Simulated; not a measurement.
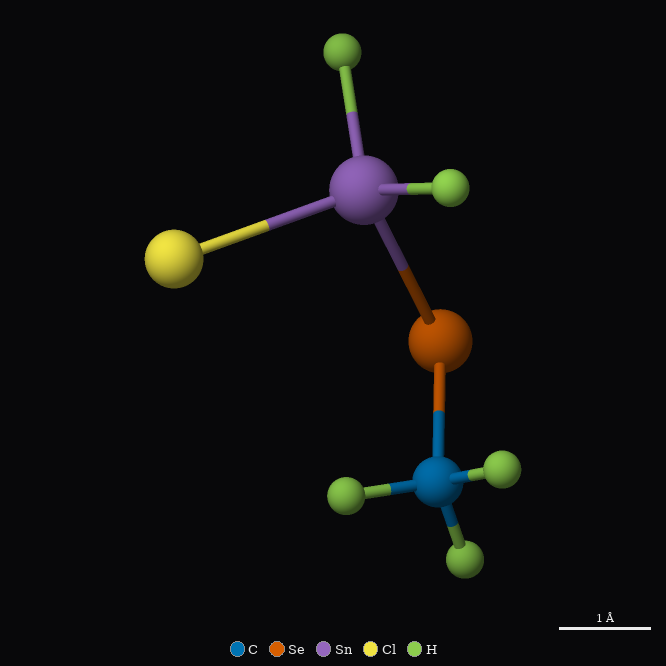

The structure as it stands in the input.

Input file:

```yaml
crystal:
  periodic: [false, false, false]
  atoms:
    - {symbol: C, position_ang: [-0.973262, 0.663253, -1.206467]}
    - {symbol: Se, position_ang: [-0.683015, -1.224619, -0.765235]}
    - {symbol: Sn, position_ang: [0.790226, -0.815071, 1.213975]}
    - {symbol: Cl, position_ang: [2.633548, 0.420607, 0.465861]}
    - {symbol: H, position_ang: [-1.575936, 0.667658, -2.113138]}
    - {symbol: H, position_ang: [-0.020558, 1.152068, -1.398257]}
    - {symbol: H, position_ang: [-1.514091, 1.165746, -0.407289]}
    - {symbol: H, position_ang: [0.054182, 0.208954, 2.360148]}
    - {symbol: H, position_ang: [1.377404, -2.284796, 1.833401]}
basis:
  gaussian: {orbitals: def2-SVP}
hamiltonian: {xc: {name: revPBE}}
md: {timestep: 1 fs, n_steps: 20, ensemble: nve, temperature: 500, initial_velocities: maxwell_boltzmann, seed: 924}
```

Command:

```sh
dft run in.yaml --threads 4 --pin off --events-out ev --progress --plain --max-ram 10444MiB
```

What the program printed (its end):

```
mean field -84803.98258729 eV, -3116.4888778789 hartree, gradient 1.2e-5 eV, S^2 0.000000; 1 other end points of the search recorded, 0 dependent functions left out
the calculation of the forces begins
reference -84803.98263776 eV, -3116.4888797335 hartree; 42, 42 occupied and 73, 73 virtual orbitals, 1280 factors
md step    20: t =    20.00 fs  T =   334.3 K  F+E_penalty+E_count = -84803.98258729 eV  E_kin = 0.302515 eV  conserved = -84803.68007216 eV  (29 SCF iters)
Total energy: -84803.98263776 eV, -3116.4888797335 hartree
Atom 0 at    -1.000183     0.777683    -1.221094 Å, force    -0.062206    -0.962684     0.784713 eV/Å
Atom 1 at    -0.715190    -1.270514    -0.755298 Å, force    -0.415539     1.133231    -0.548490 eV/Å
Atom 2 at     0.790841    -0.805583     1.183958 Å, force     0.421690    -0.131130     1.053951 eV/Å
Atom 3 at     2.706108     0.443706     0.541976 Å, force     0.402822     0.130488    -0.358957 eV/Å
Atom 4 at    -1.521797     0.717167    -2.201308 Å, force     0.149169     0.267021     0.245265 eV/Å
Atom 5 at     0.006344     1.255387    -1.264110 Å, force    -0.357914    -0.134956    -0.177840 eV/Å
Atom 6 at    -1.633758     1.222227    -0.397526 Å, force     0.342388    -0.267254    -0.713820 eV/Å
Atom 7 at     0.338370     0.289273     2.449706 Å, force    -0.421168    -0.022879    -0.070686 eV/Å
Atom 8 at     1.349088    -2.272065     1.941984 Å, force    -0.059242    -0.011838    -0.214136 eV/Å
Dipole moment:    -0.502042     0.012631    -0.016906 e Å
```

The run converged.

Run time: the run behind this (9 atoms in its input) took 28 s of wall time on 4 threads of Arm Neoverse V2. The host was shared, and the program was a development build.
